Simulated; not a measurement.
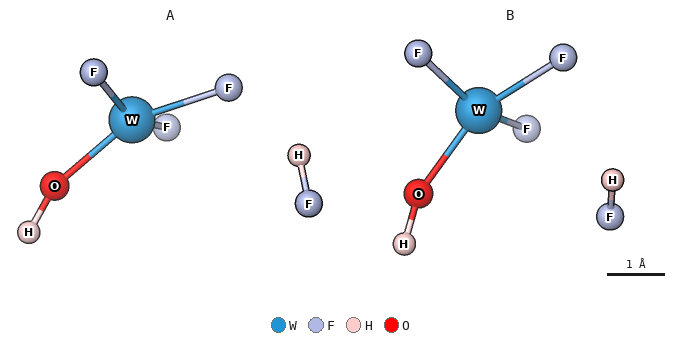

Two geometries of WH2OF4, drawn at one scale. One is the start of a relaxation, the other its converged end. A ball-and-stick model, seen face on.

The calculation used an electronic-structure code, RHF/def2-SVP. Set-up: no spin polarisation; force threshold 0.03 eV/Å; at most 50 steps.

### Which one is relaxed?

Structure A is the relaxed one. The run was meant to prepare an end point of a later path (reaction) calculation, from a guessed geometry; whether the relaxed structure still is that end point isn't judged here. The energy falls by 0.187 eV in 18 accepted moves (21 points after the start). Largest force component: 1 eV/Å at the start, 0.03 eV/Å at the end. The line search rejected the trial steps at points 2, 8, 15 of the run, counted from 0. The forces were under the threshold at step 19 (counted from 0), but the run went on from there. The atom that moves furthest after the best rigid fit is an F atom (1.11 Å). Largest moves by element: F 1.11 Å, H 0.76 Å, O 0.51 Å, W 0.22 Å. Near-neighbour distances that change, for instance: F–W 3.047 → 3.772 Å, H–W 2.939 → 3.270 Å, F–H 0.926 → 0.907 Å, F–W 1.869 → 1.879 Å. Bond angles that change, for instance: O–W–F 151.9° → 156.3°, F–W–F 152.7° → 156.6°. The run took 37 s on 2 threads of Arm Neoverse V2, with other jobs on the host, peak memory 0.24 GiB.

Limits of the set-up: the start holds two separate molecules, 2.4 Å apart at their closest, whose relative position is a soft coordinate and is computed without a dispersion correction; Hartree-Fock leaves out electron correlation.
